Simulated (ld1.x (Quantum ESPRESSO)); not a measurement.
# Pseudopotential generation for Ba: TM, PBE

Task: generate the file, and judge it by its errors in other configurations, its logarithmic derivatives, its ghosts and its cutoff.

Method: ld1.x (Quantum ESPRESSO) 7.5, PBE, scalar-relativistic.

### 1 Settings

Typed settings, in words:

```
element                 : barium (Ba, Z = 56)
type                    : norm-conserving Troullier–Martins (Kleinman–Bylander form)
frozen core             : [Xe]
valence charge          : 2
reference configuration : 5d0 6s2 6p0
partial waves           : 6s (bound): rc 4.20 bohr; 5d (bound, empty): rc 4.20 bohr; 6p (bound, empty): rc 3.75 bohr
local potential         : the p channel
core correction         : a·sin(br)/r model core inside 3.30 bohr
```

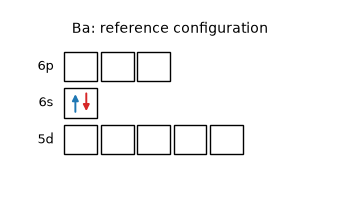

The outer shells as boxes. The arrows follow Hund's rule for the drawing; the calculation itself is spin-unpolarised.

An earlier all-electron run gives the scale for the radii.

All-electron outer shells of the reference configuration (PBE, scalar-relativistic, ld1.x):

```
shell  level (eV)  outermost node (bohr)  outermost maximum (bohr)
   5s      -33.67                   0.80                      1.47
   5p      -18.74                   0.86                      1.67
   6s       -3.23                   1.97                      4.16
   5d       -2.02                   1.00                      2.49
   6p       -1.24                   2.36                      5.40
```

### 2 The generation run

The input, Ba.in:

```
 &input
   title='Ba', zed=56., rel=1, dft='PBE', iswitch=3,
   config='[Xe] 5d0 6s2 6p0',
   nld=3, rlderiv=4.55, eminld=-2.0, emaxld=5.0, deld=0.02
 /
 &inputp
   pseudotype=2, tm=.true., lloc=1,
   nlcc=.true., rcore=3.30,
   file_pseudopw='Ba.UPF', file_wfcaegen='ae.wfc', file_wfcncgen='nc.wfc', file_beta='beta', file_chi='chi'
 /
3
6S  1  0   2.00   0.00  4.20  4.20  0.0
5D  3  2   0.00   0.00  4.20  4.20  0.0
6P  2  1   0.00   0.00  3.75  3.75  0.0
 &test
   configts(1)='5d0 6s2 6p0'
 /
```

On the command line:

```sh
$ ld1.x < Ba.in > Ba.out
```

What the program wrote to Ba.out (without the banner and most projector matrices):

```text
     Program LD1 v.7.5
     --------------------------- All-electron run ----------------------------

     Ba
     scalar relativistic calculation

     atomic number is 56.00
     dft =PBE   lsd =0 sic =0 latt =0  beta=0.20 tr2=1.0E-14
     Exchange-correlation= PBE
                           (   1   4   3   4   0   0   0)
     mesh =1251 r(mesh) =  99.44933 a.u. xmin = -7.00 dx = 0.01250
     1 Ry =  13.60569312 eV, c = 137.03599908

     n l     nl                  e(Ry)          e(Ha)          e(eV)
     1 0     1S 1( 2.00)     -2738.5853     -1369.2927    -37260.3516
     2 0     2S 1( 2.00)      -432.8599      -216.4299     -5889.3583
     2 1     2P 1( 6.00)      -388.1370      -194.0685     -5280.8732
     3 0     3S 1( 2.00)       -91.3707       -45.6853     -1243.1616
     3 1     3P 1( 6.00)       -77.0351       -38.5175     -1048.1154
     4 0     4S 1( 2.00)       -17.9264        -8.9632      -243.9009
     4 1     4P 1( 6.00)       -13.3031        -6.6515      -180.9974
     3 2     3D 1(10.00)       -56.2210       -28.1105      -764.9254
     5 0     5S 1( 2.00)        -2.4750        -1.2375       -33.6742
     5 1     5P 1( 6.00)        -1.3771        -0.6885       -18.7362
     4 2     4D 1(10.00)        -6.5915        -3.2957       -89.6816
     5 2     5D 1( 0.00)        -0.1483        -0.0742        -2.0184
     6 0     6S 1( 2.00)        -0.2374        -0.1187        -3.2298
     6 1     6P 1( 0.00)        -0.0914        -0.0457        -1.2431

     final scf error:  4.6E-15 reached in  24 iterations

     Etot =  -16271.136493 Ry,   -8135.568246 Ha, -221380.089882 eV

     Ekin =   17177.543448 Ry,    8588.771724 Ha,  233712.384758 eV
     Encl =  -39371.507813 Ry,  -19685.753907 Ha, -535676.653095 eV
     Eh   =    6317.763271 Ry,    3158.881635 Ha,   85957.548284 eV
     Exc  =    -394.935398 Ry,    -197.467699 Ha,   -5373.369828 eV

     normalization and overlap integrals

     s(1S/1S) =  1.000000  <r> =   0.0256  <r2> =    0.0009  r(max) =   0.0164
     s(2S/2S) =  1.000000  <r> =   0.1097  <r2> =    0.0142  r(max) =   0.0930
     s(2P/2P) =  1.000000  <r> =   0.0962  <r2> =    0.0113  r(max) =   0.0742
     s(3S/3S) =  1.000000  <r> =   0.2919  <r2> =    0.0974  r(max) =   0.2657
     s(3P/3P) =  1.000000  <r> =   0.2899  <r2> =    0.0975  r(max) =   0.2591
     s(4S/4S) =  1.000000  <r> =   0.6739  <r2> =    0.5124  r(max) =   0.6217
     s(4P/4P) =  1.000000  <r> =   0.7155  <r2> =    0.5822  r(max) =   0.6535
     s(3D/3D) =  1.000000  <r> =   0.2666  <r2> =    0.0839  r(max) =   0.2148
     s(5S/5S) =  1.000000  <r> =   1.6386  <r2> =    3.0189  r(max) =   1.4728
     s(5P/5P) =  1.000000  <r> =   1.9202  <r2> =    4.1873  r(max) =   1.6689
     s(4D/4D) =  1.000000  <r> =   0.8004  <r2> =    0.7442  r(max) =   0.6957
     s(5D/5D) =  1.000000  <r> =   3.5600  <r2> =   15.5520  r(max) =   2.4897
     s(6S/6S) =  1.000000  <r> =   4.7902  <r2> =   25.9466  r(max) =   4.1564
     s(6P/6P) =  1.000000  <r> =   6.4470  <r2> =   47.4223  r(max) =   5.4040

     ------------------------ End of All-electron run ------------------------

     --------------------- Generating NC pseudopotential ---------------------

      Generating local pot.: lloc=1, matching radius rcloc =   3.7500

      Computing core charge for nlcc:

       r > 3.32 : true rho core
       r < 3.32 : rho core = a sin(br)/r    a=   0.41  b=   0.84

      Integrated core pseudo-charge :   1.98

      Wfc   6S  rcut= 4.156  Using Troullier-Martins method

      Wfc   5D  rcut= 4.156  Using Troullier-Martins method

     ------------------- End of pseudopotential generation -------------------

     [... the all-electron block is printed once more ...]


     Computing logarithmic derivative in   4.56500
     Computing logarithmic derivative in   4.56500
     Computing the partial wave expansion
     R is outside the sphere for l=    0 j= 0.00
       no projector for channel:   1
     R is outside the sphere for l=    2 j= 0.00

     ---------------------- Testing the pseudopotential ----------------------

     Ba
     scalar relativistic calculation

     atomic number is 56.00   valence charge is  2.00
     dft =PBE   lsd =0 sic =0 latt =0  beta=0.20 tr2=1.0E-14
     mesh =1251 r(mesh) =  99.44933 xmin = -7.00 dx = 0.01250

     n l     nl             e AE (Ry)        e PS (Ry)    De AE-PS (Ry)
     3 2     5D   1( 0.00)       -0.14835       -0.14835        0.00000
     1 0     6S   1( 2.00)       -0.23738       -0.23738        0.00000
     2 1     6P   1( 0.00)       -0.09137       -0.09137        0.00000

     eps = 5.3E-17  iter =  4

     Etot =  -16271.136493 Ry,   -8135.568246 Ha, -221380.089882 eV
     Etotps =    -1.950322 Ry,      -0.975161 Ha,     -26.535484 eV

     Ekin =       0.247121 Ry,       0.123560 Ha,       3.362247 eV
     Encl =      -1.342184 Ry,      -0.671092 Ha,     -18.261343 eV
     Ehrt =       0.750943 Ry,       0.375471 Ha,      10.217099 eV
     Ecxc =      -1.375992 Ry,      -0.687996 Ha,     -18.721331 eV
     (Ecc =      -0.821315 Ry,      -0.410658 Ha,     -11.174566 eV)
     Epseu=      -0.230209 Ry,      -0.115105 Ha,      -3.132156 eV

     ---------------------- End of pseudopotential test ----------------------
```

Wall time 2.4 s (1 thread of Neoverse-V1, shared host). This counts the later configuration tests of the new file too.

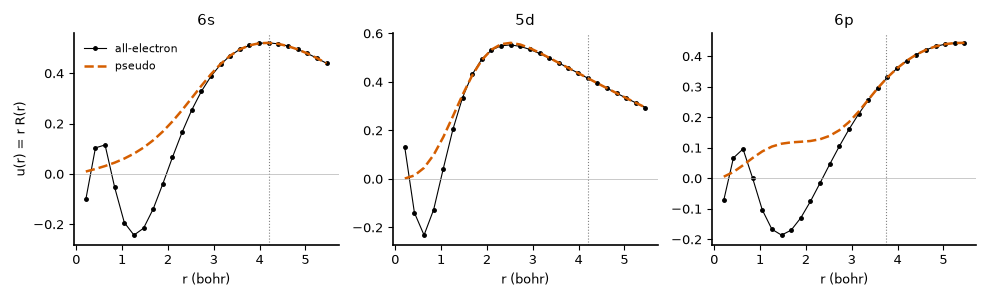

All-electron and pseudo partial waves (6s, 5d, 6p), with the matching radii dotted. The curves join 26 sampled radii, too few to resolve the innermost nodes.

### 3 Configuration tests

The input, Ba.test.in:

```
 &input
   title='Ba', zed=56., rel=1, dft='PBE', iswitch=2,
   config='[Xe] 5d0 6s2 6p0'
 /
 &test
   file_pseudo='Ba.UPF', nconf=8,
   configts(1)='5d0 6s2 6p0',
   configts(2)='5d0 6s1 6p0',
   configts(3)='5d0 6s1.5 6p0',
   configts(4)='5d0 6s1 6p1',
   configts(5)='5d1 6s0 6p0',
   configts(6)='5d0 6s0 6p1',
   configts(7)='5d0 6s0 6p2',
   configts(8)='5d0.5 6s1.5 6p0'
 /
```

On the command line:

```sh
$ ld1.x < Ba.test.in > Ba.test.out
```

Ba.test.out, the pseudopotential blocks:

```text
     ---------------------- Testing the pseudopotential ----------------------

     Ba
     scalar relativistic calculation

     atomic number is 56.00   valence charge is  2.00
     dft =PBE   lsd =0 sic =0 latt =0  beta=0.20 tr2=1.0E-14
     mesh =1251 r(mesh) =  99.44933 xmin = -7.00 dx = 0.01250

     n l     nl             e AE (Ry)        e PS (Ry)    De AE-PS (Ry)
     3 2     5D   1( 0.00)       -0.14835       -0.14835        0.00000
     1 0     6S   1( 2.00)       -0.23738       -0.23738        0.00000
     2 1     6P   1( 0.00)       -0.09137       -0.09137        0.00000

     eps = 1.2E-16  iter =  4

     Etot =  -16271.136493 Ry,   -8135.568246 Ha, -221380.089881 eV
     Etotps =    -1.950322 Ry,      -0.975161 Ha,     -26.535484 eV

     Ekin =       0.247121 Ry,       0.123560 Ha,       3.362247 eV
     Encl =      -1.342184 Ry,      -0.671092 Ha,     -18.261343 eV
     Ehrt =       0.750943 Ry,       0.375471 Ha,      10.217099 eV
     Ecxc =      -1.375992 Ry,      -0.687996 Ha,     -18.721331 eV
     (Ecc =      -0.821315 Ry,      -0.410658 Ha,     -11.174566 eV)
     Epseu=      -0.230209 Ry,      -0.115105 Ha,      -3.132156 eV

     ---------------------- End of pseudopotential test ----------------------

     ---------------------- Testing the pseudopotential ----------------------

     Ba
     scalar relativistic calculation

     atomic number is 56.00   valence charge is  2.00
     dft =PBE   lsd =0 sic =0 latt =0  beta=0.20 tr2=1.0E-14
     mesh =1251 r(mesh) =  99.44933 xmin = -7.00 dx = 0.01250

     n l     nl             e AE (Ry)        e PS (Ry)    De AE-PS (Ry)
     3 2     5D   1( 0.00)       -0.51980       -0.52252        0.00271
     1 0     6S   1( 1.00)       -0.55743       -0.55855        0.00112
     2 1     6P   1( 0.00)       -0.36654       -0.36942        0.00288

     eps = 5.8E-15  iter =  6

     Etot =  -16270.742401 Ry,   -8135.371201 Ha, -221374.727994 eV
     Etotps =    -1.555676 Ry,      -0.777838 Ha,     -21.166049 eV
     dEtot_ae =       0.394091 Ry
     dEtot_ps =       0.394646 Ry,   Delta E=      -0.000555 Ry

     Ekin =       0.161202 Ry,       0.080601 Ha,       2.193260 eV
     Encl =      -0.657315 Ry,      -0.328657 Ha,      -8.943220 eV
     Ehrt =       0.206871 Ry,       0.103435 Ha,       2.814620 eV
     Ecxc =      -1.106348 Ry,      -0.553174 Ha,     -15.052631 eV
     (Ecc =      -0.821315 Ry,      -0.410658 Ha,     -11.174566 eV)
     Epseu=      -0.160086 Ry,      -0.080043 Ha,      -2.178079 eV

     ---------------------- End of pseudopotential test ----------------------

     ---------------------- Testing the pseudopotential ----------------------

     Ba
     scalar relativistic calculation

     atomic number is 56.00   valence charge is  2.00
     dft =PBE   lsd =0 sic =0 latt =0  beta=0.20 tr2=1.0E-14
     mesh =1251 r(mesh) =  99.44933 xmin = -7.00 dx = 0.01250

     n l     nl             e AE (Ry)        e PS (Ry)    De AE-PS (Ry)
     3 2     5D   1( 0.00)       -0.32586       -0.32696        0.00110
     1 0     6S   1( 1.50)       -0.39253       -0.39301        0.00047
     2 1     6P   1( 0.00)       -0.22389       -0.22438        0.00049

     eps = 1.1E-15  iter =  6

     Etot =  -16270.979487 Ry,   -8135.489744 Ha, -221377.953717 eV
     Etotps =    -1.793195 Ry,      -0.896597 Ha,     -24.397659 eV
     dEtot_ae =       0.157005 Ry
     dEtot_ps =       0.157127 Ry,   Delta E=      -0.000122 Ry

     Ekin =       0.213147 Ry,       0.106573 Ha,       2.900008 eV
     Encl =      -1.001642 Ry,      -0.500821 Ha,     -13.628039 eV
     Ehrt =       0.444818 Ry,       0.222409 Ha,       6.052061 eV
     Ecxc =      -1.245067 Ry,      -0.622533 Ha,     -16.939993 eV
     (Ecc =      -0.821315 Ry,      -0.410658 Ha,     -11.174566 eV)
     Epseu=      -0.204451 Ry,      -0.102225 Ha,      -2.781695 eV

     ---------------------- End of pseudopotential test ----------------------

     ---------------------- Testing the pseudopotential ----------------------

     Ba
     scalar relativistic calculation

     atomic number is 56.00   valence charge is  2.00
     dft =PBE   lsd =0 sic =0 latt =0  beta=0.20 tr2=1.0E-14
     mesh =1251 r(mesh) =  99.44933 xmin = -7.00 dx = 0.01250

     n l     nl             e AE (Ry)        e PS (Ry)    De AE-PS (Ry)
     3 2     5D   1( 0.00)       -0.20816       -0.20876        0.00059
     1 0     6S   1( 1.00)       -0.27994       -0.27967       -0.00028
     2 1     6P   1( 1.00)       -0.12773       -0.12743       -0.00030

     eps = 7.3E-15  iter =  9

     Etot =  -16270.987348 Ry,   -8135.493674 Ha, -221378.060664 eV
     Etotps =    -1.801034 Ry,      -0.900517 Ha,     -24.504315 eV
     dEtot_ae =       0.149145 Ry
     dEtot_ps =       0.149288 Ry,   Delta E=      -0.000143 Ry

     Ekin =       0.300778 Ry,       0.150389 Ha,       4.092286 eV
     Encl =      -1.338720 Ry,      -0.669360 Ha,     -18.214208 eV
     Ehrt =       0.661103 Ry,       0.330552 Ha,       8.994765 eV
     Ecxc =      -1.300033 Ry,      -0.650016 Ha,     -17.687847 eV
     (Ecc =      -0.821315 Ry,      -0.410658 Ha,     -11.174566 eV)
     Epseu=      -0.124162 Ry,      -0.062081 Ha,      -1.689311 eV

     ---------------------- End of pseudopotential test ----------------------

     ---------------------- Testing the pseudopotential ----------------------

     Ba
     scalar relativistic calculation

     atomic number is 56.00   valence charge is  2.00
     dft =PBE   lsd =0 sic =0 latt =0  beta=0.20 tr2=1.0E-14
     mesh =1251 r(mesh) =  99.44933 xmin = -7.00 dx = 0.01250

     n l     nl             e AE (Ry)        e PS (Ry)    De AE-PS (Ry)
     3 2     5D   1( 1.00)       -0.43498       -0.43236       -0.00262
     1 0     6S   1( 0.00)       -0.49762       -0.49555       -0.00207
     2 1     6P   1( 0.00)       -0.32008       -0.31989       -0.00019

     eps = 2.1E-16  iter =  6

     Etot =  -16270.692287 Ry,   -8135.346143 Ha, -221374.046153 eV
     Etotps =    -1.506184 Ry,      -0.753092 Ha,     -20.492680 eV
     dEtot_ae =       0.444206 Ry
     dEtot_ps =       0.444138 Ry,   Delta E=       0.000068 Ry

     Ekin =       1.178794 Ry,       0.589397 Ha,      16.038311 eV
     Encl =      -0.562903 Ry,      -0.281452 Ha,      -7.658687 eV
     Ehrt =       0.276936 Ry,       0.138468 Ha,       3.767902 eV
     Ecxc =      -1.254383 Ry,      -0.627192 Ha,     -17.066756 eV
     (Ecc =      -0.821315 Ry,      -0.410658 Ha,     -11.174566 eV)
     Epseu=      -1.144627 Ry,      -0.572314 Ha,     -15.573450 eV

     ---------------------- End of pseudopotential test ----------------------

     ---------------------- Testing the pseudopotential ----------------------

     Ba
     scalar relativistic calculation

     atomic number is 56.00   valence charge is  2.00
     dft =PBE   lsd =0 sic =0 latt =0  beta=0.20 tr2=1.0E-14
     mesh =1251 r(mesh) =  99.44933 xmin = -7.00 dx = 0.01250

     n l     nl             e AE (Ry)        e PS (Ry)    De AE-PS (Ry)
     3 2     5D   1( 0.00)       -0.57754       -0.56848       -0.00906  !
     1 0     6S   1( 0.00)       -0.60009       -0.59220       -0.00789  !
     2 1     6P   1( 1.00)       -0.40920       -0.40655       -0.00265

     eps = 1.1E-15  iter =  9

     Etot =  -16270.551345 Ry,   -8135.275673 Ha, -221372.128542 eV
     Etotps =    -1.367914 Ry,      -0.683957 Ha,     -18.611417 eV
     dEtot_ae =       0.585148 Ry
     dEtot_ps =       0.582408 Ry,   Delta E=       0.002739 Ry

     Ekin =       0.267118 Ry,       0.133559 Ha,       3.634320 eV
     Encl =      -0.758611 Ry,      -0.379306 Ha,     -10.321434 eV
     Ehrt =       0.171462 Ry,       0.085731 Ha,       2.332862 eV
     Ecxc =      -1.047882 Ry,      -0.523941 Ha,     -14.257165 eV
     (Ecc =      -0.821315 Ry,      -0.410658 Ha,     -11.174566 eV)

     ---------------------- End of pseudopotential test ----------------------

     ---------------------- Testing the pseudopotential ----------------------

     Ba
     scalar relativistic calculation

     atomic number is 56.00   valence charge is  2.00
     dft =PBE   lsd =0 sic =0 latt =0  beta=0.20 tr2=1.0E-14
     mesh =1251 r(mesh) =  99.44933 xmin = -7.00 dx = 0.01250

     n l     nl             e AE (Ry)        e PS (Ry)    De AE-PS (Ry)
     3 2     5D   1( 0.00)       -0.26249       -0.25936       -0.00313
     1 0     6S   1( 0.00)       -0.31598       -0.31259       -0.00339
     2 1     6P   1( 2.00)       -0.15757       -0.15619       -0.00137

     eps = 1.8E-15  iter = 16

     Etot =  -16270.832147 Ry,   -8135.416073 Ha, -221375.949044 eV
     Etotps =    -1.646608 Ry,      -0.823304 Ha,     -22.403247 eV
     dEtot_ae =       0.304346 Ry
     dEtot_ps =       0.303714 Ry,   Delta E=       0.000632 Ry

     Ekin =       0.378420 Ry,       0.189210 Ha,       5.148660 eV
     Encl =      -1.379286 Ry,      -0.689643 Ha,     -18.766141 eV
     Ehrt =       0.601329 Ry,       0.300665 Ha,       8.181503 eV
     Ecxc =      -1.247071 Ry,      -0.623536 Ha,     -16.967270 eV
     (Ecc =      -0.821315 Ry,      -0.410658 Ha,     -11.174566 eV)

     ---------------------- End of pseudopotential test ----------------------

     ---------------------- Testing the pseudopotential ----------------------

     Ba
     scalar relativistic calculation

     atomic number is 56.00   valence charge is  2.00
     dft =PBE   lsd =0 sic =0 latt =0  beta=0.20 tr2=1.0E-14
     mesh =1251 r(mesh) =  99.44933 xmin = -7.00 dx = 0.01250

     n l     nl             e AE (Ry)        e PS (Ry)    De AE-PS (Ry)
     3 2     5D   1( 0.50)       -0.12135       -0.11996       -0.00138
     1 0     6S   1( 1.50)       -0.21974       -0.21933       -0.00041
     2 1     6P   1( 0.00)       -0.08168       -0.08202        0.00034

     eps = 1.2E-15  iter =  8

     Etot =  -16271.089625 Ry,   -8135.544812 Ha, -221379.452209 eV
     Etotps =    -1.903139 Ry,      -0.951569 Ha,     -25.893519 eV
     dEtot_ae =       0.046868 Ry
     dEtot_ps =       0.047184 Ry,   Delta E=      -0.000316 Ry

     Ekin =       0.674768 Ry,       0.337384 Ha,       9.180691 eV
     Encl =      -1.297712 Ry,      -0.648856 Ha,     -17.656272 eV
     Ehrt =       0.778658 Ry,       0.389329 Ha,      10.594185 eV
     Ecxc =      -1.421221 Ry,      -0.710611 Ha,     -19.336700 eV
     (Ecc =      -0.821315 Ry,      -0.410658 Ha,     -11.174566 eV)
     Epseu=      -0.637632 Ry,      -0.318816 Ha,      -8.675423 eV

     ---------------------- End of pseudopotential test ----------------------
```

Excitation and ionisation energies from 5d0 6s2 6p0, with the error of the potential. The frozen-core shift comes from a second all-electron run, not shown, with the core orbitals held at their reference shape; it is that run's ΔE less the relaxed one.

```tsv
valence configuration	charge	ΔE all-electron (eV)	error AE − PS (meV)	frozen-core shift (meV)
5d0 6s1 6p0	+1	5.362	-7.6	+13
5d0 6s1.5 6p0	+0.5	2.136	-1.7	+2.1
5d0 6s1 6p1	0	2.029	-1.9	+6.2
5d1 6s0 6p0	+1	6.044	+0.9	+20
5d0 6s0 6p1	+1	7.961	+37	+41
5d0 6s0 6p2	0	4.141	+8.6	+26
5d0.5 6s1.5 6p0	0	0.638	-4.3	+8.8
```

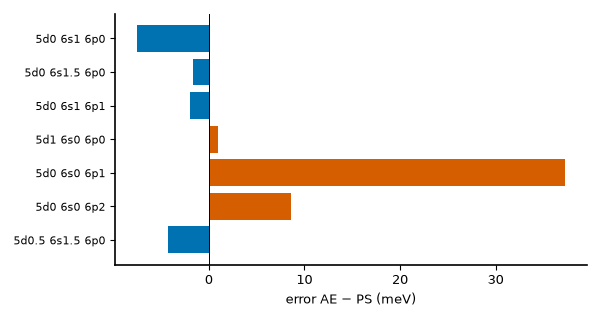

Error of the potential in each test configuration.

### 4 Logarithmic derivatives

Taken from the files of the generation run. The phase is arctan(r·u′/u) with u = r·R, unwrapped, with energies in Ry. A pole is an energy at which the radial function vanishes at the test radius. The pseudo phase is shifted by a multiple of π to meet the all-electron one at the reference energy. Levels narrower than the energy grid can be missing from the poles. The last column is the largest difference on the grid between −1 and +1 Ry.

| channel | radius (bohr) | reference (Ry) | poles AE | poles PS | window around the reference with phases within 0.05 rad (Ry) | largest difference near zero (rad) |
| --- | --- | --- | --- | --- | --- | --- |
| s | 4.57 | -0.24 | 0.44, 3.44 | 0.45, 3.08 | below 1.4 | 0.010 |
| p | 4.57 | -0.09 | -1.36, 1.01, 4.17 | 0.45, 1.78, 4.71 | -1.3 to 0.0 | 2.788 |
| d | 4.57 | -0.15 | 0.05, 2.12 | 0.06, 2.90 | below 0.4 | 0.797 |

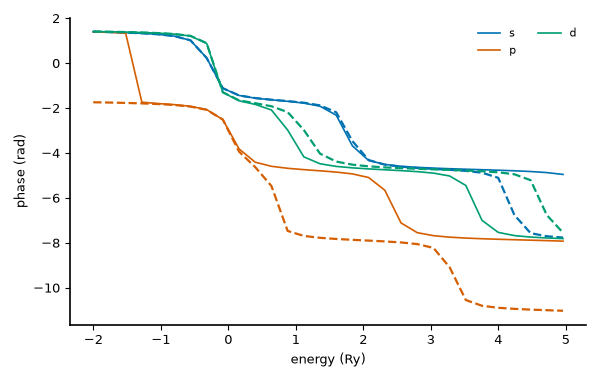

Phases by channel: all-electron solid, pseudo dashed.

### 5 Plane-wave convergence, by spherical Bessel functions

A separate test, outside the generator: the pseudo-atom's Hamiltonian at the reference potential is diagonalised in spherical Bessel functions j_l(qr) that vanish at 20 bohr, with q² up to the cutoff.

All-electron valence levels (Ry): 6s -0.2374, 5d -0.1484, 6p -0.0914. The lowest levels of each channel (Ry) by cutoff; the last column sums, over occupied levels, occupation times the distance from the level at 400 Ry. A positive value at high cutoff is not a bound level.

| cutoff (Ry) | s #1 | s #2 | d #1 | p #1 | f #1 | Σ f·Δε (mRy) |
| --- | --- | --- | --- | --- | --- | --- |
| 6 | -2.1284 | -0.2371 | -0.1264 | -0.0894 | 0.0829 | 0.6 |
| 8 | -2.1464 | -0.2373 | -0.1462 | -0.0910 | 0.0829 | 0.1 |
| 10 | -2.1468 | -0.2374 | -0.1481 | -0.0912 | 0.0829 | 0.1 |
| 400 | -2.1512 | -0.2374 | -0.1484 | -0.0913 | 0.0829 | 0.0 |

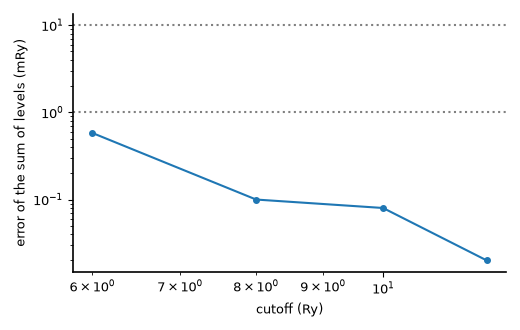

Occupation-weighted error of the valence levels against the cutoff; the dotted lines mark 10 and 1 mRy.

The sum stays within 10 mRy from 6 Ry or less and within 1 mRy from 6 Ry or less. The sum leaves out empty levels, which can need more. Ghost test: ghost state, bound below the all-electron valence or empty levels of the same l: s at -29.3 eV.

### 6 Outcome

| quantity | value |
| --- | --- |
| cutoffs for 10 and 1 mRy, occupied levels | 6 Ry or less and 6 Ry or less |
| bound ghosts | s at -29.27 eV |
| largest test error (AE − PS) | +37 meV, for 5d0 6s0 6p1 |
| largest phase difference near zero energy, channels read | 2.788 rad |

What this shows: It has a bound ghost (s), a state that the atom doesn't have, and that rules the file out. The worst unpolarised test, 5d0 6s0 6p1, is off by 37 meV on 8.0 eV; by total energies transferability rates as fair. The potential is soft on the atom at that tolerance: the looser tolerance needs 6 Ry or less. That counts occupied waves only; other projectors can need more. Of the channels read, p scatters worst near zero energy, by up to 2.79 rad. The pseudo curves have a pole with no partner nearby in the atom's: p at 0.45 Ry. At positive energy that is a spurious or a displaced resonance. These are tests on the free atom; a crystal test is still owed.
